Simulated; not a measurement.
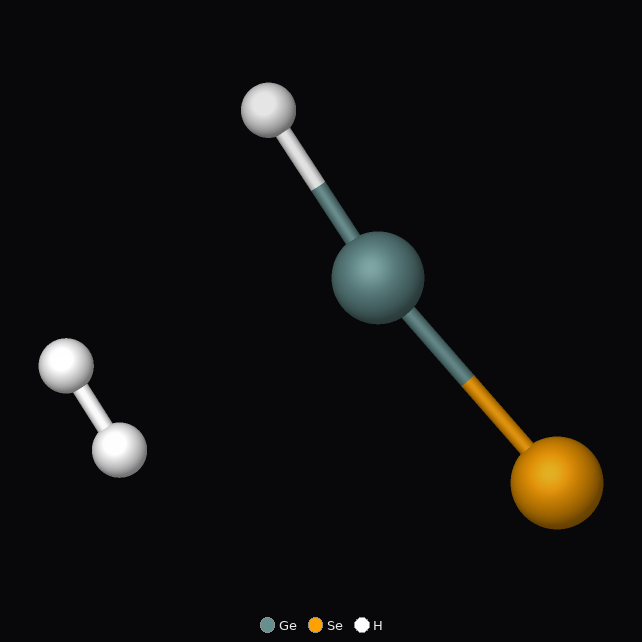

The species has charge +1 and is a spin singlet. The computed structure is the end point of a PBE0-D4/def2-TZVP optimisation. No frequency run is at hand to confirm it as a minimum. Level of theory: RKS PBE0-D4/def2-TZVPP.

### Estimate the HOMO energy (Kohn–Sham orbital).

−13.76 eV.

### Estimate the LUMO energy (Kohn–Sham orbital).

−8.59 eV.

Run time: the PBE0-D4/def2-TZVPP run behind this (5 atoms in its input) needed 2.1 s on 2 threads of Arm Neoverse V1. The host was shared with other jobs. The program was a development build.
